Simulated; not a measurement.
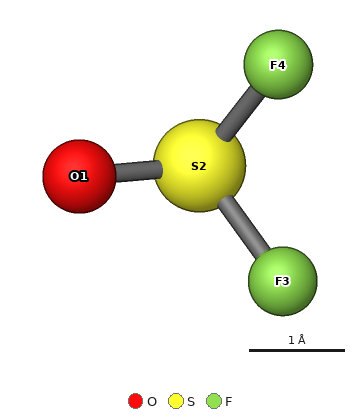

Fig. 1: The input geometry (ball-and-stick view, seen at a tilt; atoms are numbered from 1 in the order of the input). Bond lengths as drawn: F–S 1.59 Å and O–S 1.42 Å.

# Geometry relaxation of SOF$_{2}$

System: SOF$_{2}$.
Method: FCI/STO-6G, RHF.

The geometry comes from this level: PBE0-D4/def2-TZVP. Figures and captions count atoms from 1; the log counts them from 0 in places.

**The input**
```yaml
basis:
  gaussian: {orbitals: STO-6G.json, nuclear_model: gaussian}
crystal:
  periodic: [false, false, false]
  atoms:
    - symbol: O
      position_ang: [0.932400, 0.066600, -1.017800]
    - symbol: S
      position_ang: [-0.151300, -0.426200, -0.245700]
    - symbol: F
      position_ang: [-1.124400, 0.804200, 0.000400]
    - symbol: F
      position_ang: [0.343300, -0.444600, 1.263100]
correlation: {method: fci}
accuracy: low
scf: {omitted_lower_state_checks: [cluster_reference, orbital_swaps]}
relax: {escape_saddle: false}
output: {orbitals: {seedname: orbitals}}
```

Launched with:
```bash
dft run in.yaml --threads 1 --pin off --max-ram 2610MiB --events-out events.jsonl --progress --plain --runs-dir runs
```

**Log**
```
The last accepted step is kept in runs//last_step.txt (removed where the run ends without a failure and the disk answers)
Functional definition: HF
  name "HF"
  exchange = exact_x
  correlation = 0
these checks for a lower state are left out or cut short: cluster_reference, orbital_swaps
454 factors; integrals over basis functions are off by at most 1.9e-8 eV
mean field evaluation 1: about -18182.4925 eV, gradient 3.7e1 eV
mean field evaluation 2: about -18182.6326 eV, gradient 3.7e1 eV
mean field evaluation 4: about -18187.9678 eV, gradient 4.7e0 eV
mean field evaluation 8: about -18188.0688 eV, gradient 3.9e-5 eV
mean field -18188.06423522 eV, -668.3990323318 hartree, gradient 2.2e-6 eV, S^2 0.000000; 0 other end points of the search recorded, 0 dependent functions left out
8 core orbitals not correlated: weight in the atoms' cores, before any rotation towards them, 1.000 or more for the frozen orbitals, at most 0.000 for the correlated occupied ones
reference -18188.06423522 eV, -668.3990323318 hartree; 13, 13 occupied and 3, 3 virtual orbitals, 454 factors
state -18192.24661823 eV, -668.5527320725 hartree
the calculation of the forces begins
relax step   1: F+E_penalty+E_count = -18192.24661823 eV  Δ(F+E_penalty+E_count) = +0.000e0 eV  max|allowed force component| = 9.873e0 eV/Å  Δτ_max = 0.0000 Å  (49 SCF iters, accepted)
these checks for a lower state are left out or cut short: starts, cluster_reference, orbital_swaps, neighbouring_geometries, increment
454 factors; integrals over basis functions are off by at most 1.9e-8 eV
mean field evaluation 16: about -18188.5099 eV, gradient 5.7e0 eV
mean field -18188.86759283 eV, -668.4285551791 hartree, gradient 9.9e-7 eV, S^2 0.000000; 0 other end points of the search recorded, 0 dependent functions left out
8 core orbitals not correlated: weight in the atoms' cores, before any rotation towards them, 1.000 or more for the frozen orbitals, at most 0.000 for the correlated occupied ones
reference -18188.86759283 eV, -668.4285551791 hartree; 13, 13 occupied and 3, 3 virtual orbitals, 454 factors
state -18193.60109806 eV, -668.6025082880 hartree
the calculation of the forces begins
relax step   2: F+E_penalty+E_count = -18193.60109806 eV  Δ(F+E_penalty+E_count) = -1.354e0 eV  max|allowed force component| = 5.429e0 eV/Å  Δτ_max = 0.0641 Å  (47 SCF iters, accepted)
these checks for a lower state are left out or cut short: starts, cluster_reference, orbital_swaps, neighbouring_geometries, increment
454 factors; integrals over basis functions are off by at most 1.9e-8 eV
mean field evaluation 32: about -18188.3010 eV, gradient 8.3e-7 eV
mean field -18188.30104779 eV, -668.4077350331 hartree, gradient 1.2e-6 eV, S^2 0.000000; 0 other end points of the search recorded, 0 dependent functions left out; unrestricted orbitals would lower it
8 core orbitals not correlated: weight in the atoms' cores, before any rotation towards them, 1.000 or more for the frozen orbitals, at most 0.000 for the correlated occupied ones
reference -18188.30104779 eV, -668.4077350331 hartree; 13, 13 occupied and 3, 3 virtual orbitals, 454 factors
state -18194.35002218 eV, -668.6300307418 hartree
the calculation of the forces begins
relax step   3: F+E_penalty+E_count = -18194.35002218 eV  Δ(F+E_penalty+E_count) = -7.489e-1 eV  max|allowed force component| = 5.607e-1 eV/Å  Δτ_max = 0.1543 Å  (41 SCF iters, accepted)
these checks for a lower state are left out or cut short: starts, cluster_reference, orbital_swaps, neighbouring_geometries, increment
454 factors; integrals over basis functions are off by at most 1.9e-8 eV
mean field -18187.92518350 eV, -668.3939222750 hartree, gradient 1.4e-6 eV, S^2 0.000000; 0 other end points of the search recorded, 0 dependent functions left out; unrestricted orbitals would lower it
8 core orbitals not correlated: weight in the atoms' cores, before any rotation towards them, 1.000 or more for the frozen orbitals, at most 0.000 for the correlated occupied ones
reference -18187.92518350 eV, -668.3939222750 hartree; 13, 13 occupied and 3, 3 virtual orbitals, 454 factors
state -18194.39953146 eV, -668.6318501741 hartree
the calculation of the forces begins
relax step   4: F+E_penalty+E_count = -18194.39953146 eV  Δ(F+E_penalty+E_count) = -4.951e-2 eV  max|allowed force component| = 1.387e-1 eV/Å  Δτ_max = 0.0983 Å  (43 SCF iters, accepted)
these checks for a lower state are left out or cut short: starts, cluster_reference, orbital_swaps, neighbouring_geometries, increment
454 factors; integrals over basis functions are off by at most 1.9e-8 eV
mean field -18188.04194806 eV, -668.3982132936 hartree, gradient 1.5e-6 eV, S^2 0.000000; 0 other end points of the search recorded, 0 dependent functions left out; unrestricted orbitals would lower it
8 core orbitals not correlated: weight in the atoms' cores, before any rotation towards them, 1.000 or more for the frozen orbitals, at most 0.000 for the correlated occupied ones
reference -18188.04194806 eV, -668.3982132936 hartree; 13, 13 occupied and 3, 3 virtual orbitals, 454 factors
state -18194.40297273 eV, -668.6319766385 hartree
the calculation of the forces begins
relax step   5: F+E_penalty+E_count = -18194.40297273 eV  Δ(F+E_penalty+E_count) = -3.441e-3 eV  max|allowed force component| = 3.599e-2 eV/Å  Δτ_max = 0.0280 Å  (36 SCF iters, accepted)
these checks for a lower state are left out or cut short: starts, cluster_reference, orbital_swaps, neighbouring_geometries, increment
454 factors; integrals over basis functions are off by at most 1.9e-8 eV
mean field -18188.04358414 eV, -668.3982734185 hartree, gradient 1.3e-6 eV, S^2 0.000000; 0 other end points of the search recorded, 0 dependent functions left out; unrestricted orbitals would lower it
8 core orbitals not correlated: weight in the atoms' cores, before any rotation towards them, 1.000 or more for the frozen orbitals, at most 0.000 for the correlated occupied ones
reference -18188.04358414 eV, -668.3982734185 hartree; 13, 13 occupied and 3, 3 virtual orbitals, 454 factors
state -18194.40367523 eV, -668.6320024548 hartree
the calculation of the forces begins
relax step   6: F+E_penalty+E_count = -18194.40367523 eV  Δ(F+E_penalty+E_count) = -7.025e-4 eV  max|allowed force component| = 1.638e-2 eV/Å  Δτ_max = 0.0124 Å  (36 SCF iters, accepted)
these checks for a lower state are left out or cut short: starts, cluster_reference, orbital_swaps, neighbouring_geometries, increment
454 factors; integrals over basis functions are off by at most 1.9e-8 eV
mean field evaluation 64: about -18187.8538 eV, gradient 3.3e-1 eV
mean field -18188.03613608 eV, -668.3979997071 hartree, gradient 1.4e-6 eV, S^2 0.000000; 0 other end points of the search recorded, 0 dependent functions left out; unrestricted orbitals would lower it
8 core orbitals not correlated: weight in the atoms' cores, before any rotation towards them, 1.000 or more for the frozen orbitals, at most 0.000 for the correlated occupied ones
reference -18188.03613608 eV, -668.3979997071 hartree; 13, 13 occupied and 3, 3 virtual orbitals, 454 factors
state -18194.40369582 eV, -668.6320032117 hartree
the calculation of the forces begins
relax step   7: F+E_penalty+E_count = -18194.40369582 eV  Δ(F+E_penalty+E_count) = -2.059e-5 eV  max|allowed force component| = 5.133e-3 eV/Å  Δτ_max = 0.0011 Å  (36 SCF iters, accepted)
```

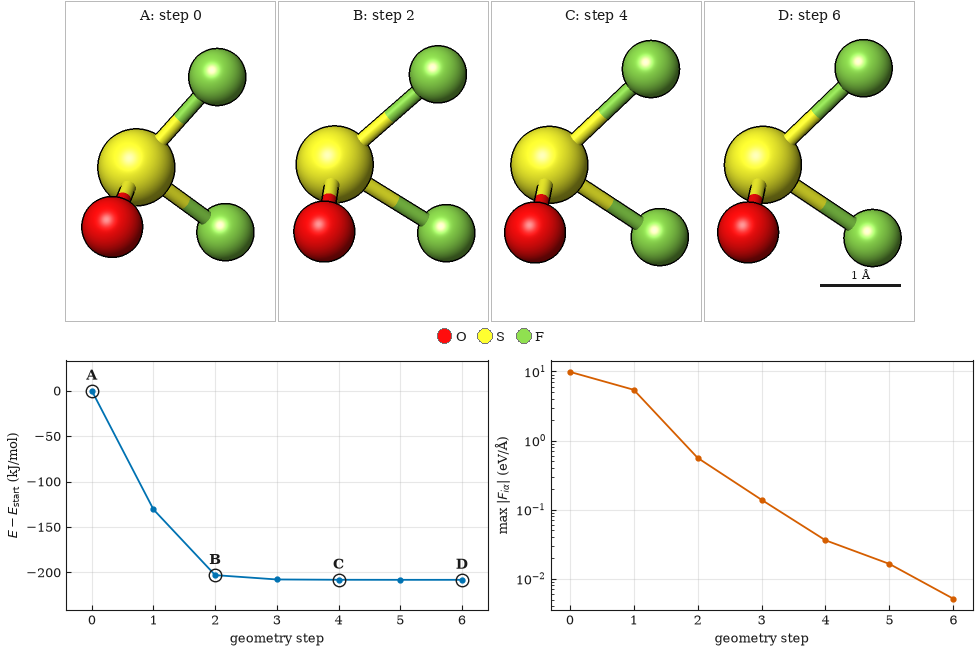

Fig. 2: Frames of the relaxation (ball-and-stick view, seen at a tilt) above the curves, on which the letters mark them (the first geometry is step 0 here and step 1 in the log).

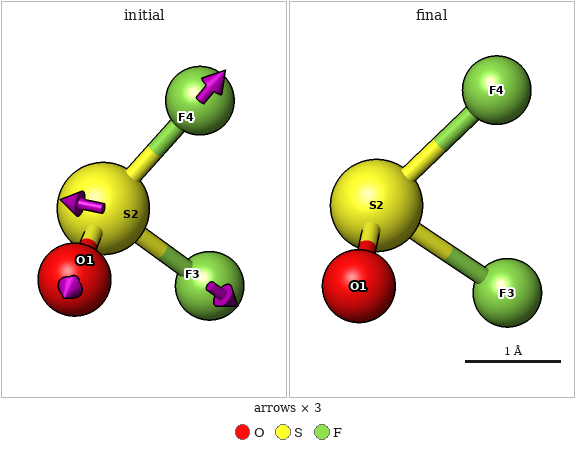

Fig. 3: Before (left) and after (right) the relaxation, at one scale (ball-and-stick view, seen at a tilt). The pink arrows give the displacements, magnified 3 times. After 6 geometry steps the energy has fallen by 208.1 kJ/mol. The largest force component goes from 9.9 to 0.0051 eV/Å. The atom that moves furthest after the best rigid fit is S2 (0.17 Å). Largest moves by element: S 0.17 Å, F 0.15 Å, O 0.13 Å. Among the contacts that change: S2–F3 1.588 → 1.836 Å, O1–S2 1.419 → 1.594 Å. Among the angles that change: F3–S2–F4 93.0° → 86.7°, O1–S2–F3 106.5° → 100.6°. (Atoms are counted from 1 in the order of the input.)

```
these checks for a lower state are left out or cut short: cluster_reference, orbital_swaps
454 factors; integrals over basis functions are off by at most 1.9e-8 eV
mean field -18188.03613608 eV, -668.3979997071 hartree, gradient 1.4e-6 eV, S^2 0.000000; 1 other end points of the search recorded, 0 dependent functions left out; unrestricted orbitals would lower it
8 core orbitals not correlated: weight in the atoms' cores, before any rotation towards them, 1.000 or more for the frozen orbitals, at most 0.000 for the correlated occupied ones
reference -18188.03613608 eV, -668.3979997071 hartree; 13, 13 occupied and 3, 3 virtual orbitals, 454 factors
state -18194.40369582 eV, -668.6320032117 hartree
the calculation of the forces begins
Total energy: -18194.40369582 eV, -668.6320032117 hartree
Atom 0 at     1.031936     0.104361    -1.096206 Å, force    -0.002637    -0.000177     0.002889 eV/Å
Atom 1 at    -0.196072    -0.566790    -0.332653 Å, force     0.001648    -0.003257    -0.005133 eV/Å
Atom 2 at    -1.221098     0.914618     0.023414 Å, force    -0.001005     0.002993    -0.000167 eV/Å
Atom 3 at     0.385235    -0.452189     1.405445 Å, force     0.001994     0.000441     0.002411 eV/Å
Dipole moment:    -0.186801    -0.249245    -0.029381 e Å
Checks for a lower state left out: cluster_reference, orbital_swaps
```

**Trajectory as extended XYZ (Å, eV, eV/Å), 7 frames, from step=1 to step=7**
```
4
Properties=species:S:1:pos:R:3:forces:R:3 step=1 energy=-18192.24662
O     0.9324    0.0666   -1.0178    9.0735   4.4678  -6.1273
S    -0.1513   -0.4262   -0.2457   -7.5497  -9.8729  -0.9883
F    -1.1244    0.8042    0.0004   -3.5100   5.0412   1.1937
F     0.3433   -0.4446    1.2631    1.9862   0.3640   5.9220
4
Properties=species:S:1:pos:R:3:forces:R:3 step=2 energy=-18193.60110
O     0.9787    0.0776   -1.0607    4.0576   2.1711  -2.5690
S    -0.1680   -0.4666   -0.2662   -3.3134  -5.4289  -1.5172
F    -1.1551    0.8324    0.0184   -1.9401   2.9633   0.6942
F     0.3444   -0.4435    1.3085    1.1959   0.2945   3.3921
4
Properties=species:S:1:pos:R:3:forces:R:3 step=3 energy=-18194.35002
O     1.0162    0.1136   -1.0687    0.5531   0.1182  -0.5260
S    -0.2036   -0.5919   -0.3488   -0.2300  -0.2292   0.0406
F    -1.1577    0.8785    0.0623   -0.5312   0.3700  -0.0753
F     0.3451   -0.4002    1.3552    0.2080  -0.2590   0.5607
4
Properties=species:S:1:pos:R:3:forces:R:3 step=4 energy=-18194.39953
O     1.0399    0.0981   -1.1117   -0.0973   0.0260   0.1387
S    -0.1887   -0.5577   -0.3322   -0.0275  -0.0153   0.0169
F    -1.2375    0.9207    0.0234    0.1237  -0.0576  -0.0250
F     0.3863   -0.4611    1.4205    0.0010   0.0468  -0.1306
4
Properties=species:S:1:pos:R:3:forces:R:3 step=5 energy=-18194.40297
O     1.0331    0.1046   -1.0973   -0.0076  -0.0130  -0.0041
S    -0.1955   -0.5712   -0.3377    0.0147   0.0360   0.0185
F    -1.2138    0.9097    0.0335   -0.0313   0.0121  -0.0311
F     0.3762   -0.4432    1.4015    0.0242  -0.0351   0.0167
4
Properties=species:S:1:pos:R:3:forces:R:3 step=6 energy=-18194.40368
O     1.0323    0.1041   -1.0969   -0.0073   0.0004   0.0089
S    -0.1958   -0.5663   -0.3325    0.0038  -0.0121  -0.0164
F    -1.2208    0.9140    0.0242   -0.0037   0.0105  -0.0009
F     0.3843   -0.4518    1.4052    0.0072   0.0012   0.0084
4
Properties=species:S:1:pos:R:3:forces:R:3 step=7 energy=-18194.40370
O     1.0319    0.1044   -1.0962   -0.0026  -0.0002   0.0029
S    -0.1961   -0.5668   -0.3327    0.0016  -0.0033  -0.0051
F    -1.2211    0.9146    0.0234   -0.0010   0.0030  -0.0002
F     0.3852   -0.4522    1.4054    0.0020   0.0004   0.0024
```

**Results in brief**

```json
{"quantity": "outcome", "value": "converged"}
{"quantity": "total energy", "value": "−668.632003 hartree"}
{"quantity": "SCF energy", "value": "−668.398000 hartree"}
{"quantity": "correlation energy", "value": "−0.234004 hartree"}
{"quantity": "basis functions", "value": "24"}
{"quantity": "largest force", "value": "0.006 eV/Å"}
{"quantity": "SCF solution under orbital rotations", "value": "stable within restricted orbitals"}
{"quantity": "hardware", "value": "1 thread of Arm Neoverse V1, 24 GiB of memory available, shared host"}
{"quantity": "wall time", "value": "31 s"}
{"quantity": "peak memory", "value": "0.12 GiB"}
```

The input asks for low accuracy.
